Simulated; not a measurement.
LiC12

Input file:

```
crystal:
  lattice:
    - [4.2608449866, 0.0, 0.0]
    - [-2.1304224933, 3.69, 0.0]
    - [0.0, 0.0, 7.05]
  atoms:
    - { symbol: C, position: [0.3333333333, 0.0, 0.2624113475] }
    - { symbol: C, position: [0.0, 0.3333333333, 0.2624113475] }
    - { symbol: C, position: [0.6666666667, 0.6666666667, 0.2624113475] }
    - { symbol: C, position: [0.6666666667, 0.0, 0.2624113475] }
    - { symbol: C, position: [0.0, 0.6666666667, 0.2624113475] }
    - { symbol: C, position: [0.3333333333, 0.3333333333, 0.2624113475] }
    - { symbol: C, position: [0.3333333333, 0.0, 0.7375886525] }
    - { symbol: C, position: [0.0, 0.3333333333, 0.7375886525] }
    - { symbol: C, position: [0.6666666667, 0.6666666667, 0.7375886525] }
    - { symbol: C, position: [0.6666666667, 0.0, 0.7375886525] }
    - { symbol: C, position: [0.0, 0.6666666667, 0.7375886525] }
    - { symbol: C, position: [0.3333333333, 0.3333333333, 0.7375886525] }
    - { symbol: Li, position: [0.0, 0.0, 0.0] }
scf:
  occupations: { method: methfessel_paxton, width: 0.1 }
output:
  forces: true
  stress: true
  eigenvalues: true
  write_density: true
  write_potential: true
  elf: true
  volumetric_format: npy
kpoints:
  mp_grid: { grid: [15, 15, 8] }
hamiltonian:
  xc: pbesol
  dispersion: d3bj
relax:
  f_tol: 0.01
  adjacent_minimum: "off"
  cell: { stress_tol: 0.05 }
```

Run with:

```sh
dft run input.yaml --threads 2 --pin off --max-ram 8192MiB --backend cpu --events-out ev --progress --plain --runs-dir out
```

Below, planes, directions and counts refer to the conventional cell (a = 4.28 Å, b = 4.28 Å, c = 6.84 Å, α = 90.00°, β = 90.00°, γ = 120.00°).

The fields are those of the relaxed geometry.

Space group P6/mmm; a generated structure, not necessarily the stable one; computed without spin polarisation.

Theory: DFT PBEsol+D3(BJ), scalar-relativistic, plane waves, PAW.

In a PAW calculation such maps are meaningful between the atoms, not at the nuclei.

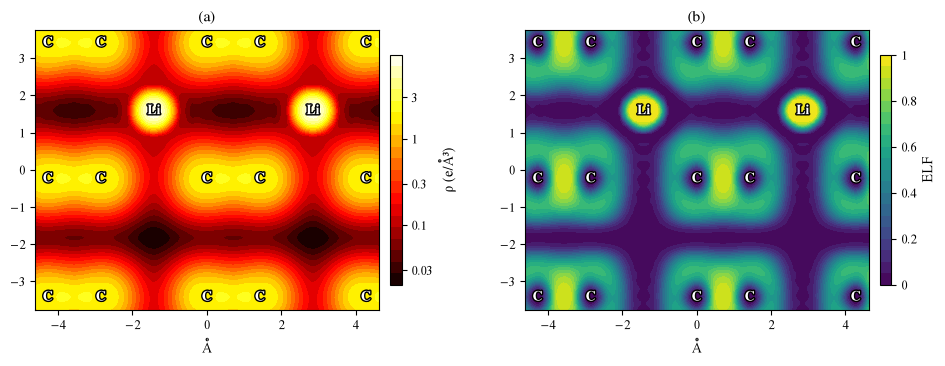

Figure 1. (a) valence pseudo-density; (b) ELF on the (100) plane of the conventional cell.

Q: What do the fields say about this system?

A: The section cuts through C and Li sites.
C–C (1.43 Å): ρ at the midpoint is about 2 e/Å³; the ELF peaks at about 0.95 between the atoms.
Li–C (2.32 Å): the density is about 0.22 e/Å³ at the midpoint; the ELF peaks at about 0.65 in the valence shell of C, 0.7 Å from its nucleus, and is about 0.35 at the midpoint.
Between the atoms the lowest density in this plane is 0.02 e/Å³.
The features right at Li lie inside the PAW spheres, where the map follows smoothed inner orbitals and isn't to be read closely.

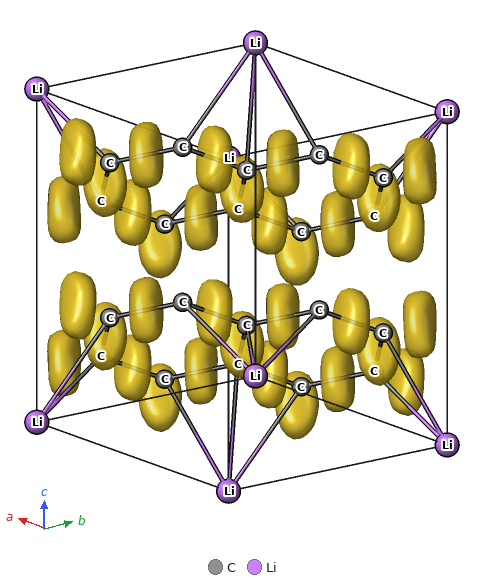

Figure 2. Isosurface of the ELF at 0.8 (yellow), seen at an oblique angle. Only the valence region is drawn (cores and ρ < 0.01 e/Å³ removed). Sticks mark near contacts.

Q: Identify the bonds, lone pairs and shells in this picture.

A: At this value the surface marks out 18 regions between bonded C–C atoms, counted in one cell of 13 atoms. Regions shared between cells count once. Along the contacts the grid gives the following. C–C (1.42 Å): the ELF peaks at about 0.95 between the atoms.

Q: Metal or insulator at this level of theory?

A: It is metallic or semimetallic at this level of theory: no gap opens.

Cost: the PBEsol+D3(BJ) cell relaxation behind this (13 atoms in its input) took 96 s (wall time) on 2 threads of Intel Xeon 6975P-C (Granite Rapids), with a peak memory of 0.76 GiB. The host was shared with other jobs. The program was a development build.
